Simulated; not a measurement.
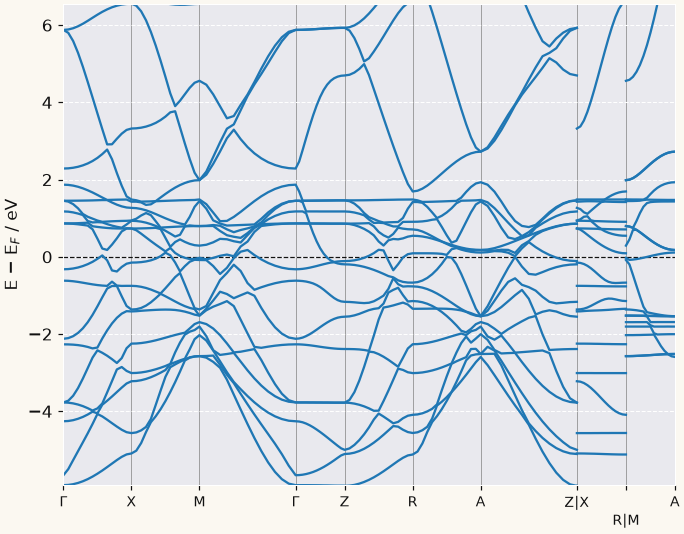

Band structure. Energies are counted from the Fermi level.

Which Bravais lattice do the labels of the path belong to?

Answer. A primitive tetragonal lattice: the path Γ–X–M–Γ–Z–R–A–Z|X–R|M–A runs through the special points of its Brillouin zone.

Calculation on HfPbO3, space group P4/mmm, 5 atoms in the cell.

Method: DFT PBE, scalar-relativistic, plane waves, PAW, no spin polarisation, 10×10×6 k mesh, Gaussian smearing of 0.1 eV.

Is there a gap at the Fermi level?

Answer. A metal: 2 bands cross the Fermi level along this path.

By band count a gap could open at this filling. What closes it?

Answer. The last band that the electron count would fill rises to 0.18 eV above the Fermi level between M and Γ, leaving holes there, and the next band dips to 0.35 eV below it between Z and R, holding electrons: an overlap of 0.52 eV.

The structure is an invented one, so it need not be a known or stable phase. Spin-orbit coupling is left out, which matters for Pb and Hf.

The PBE single point behind this (5 atoms in its input) needed 2.4 min (wall time) on one thread of Intel Xeon at 2.7 GHz, with a peak memory of 0.71 GiB. The host was shared, so the time is rough. The program was a development build.
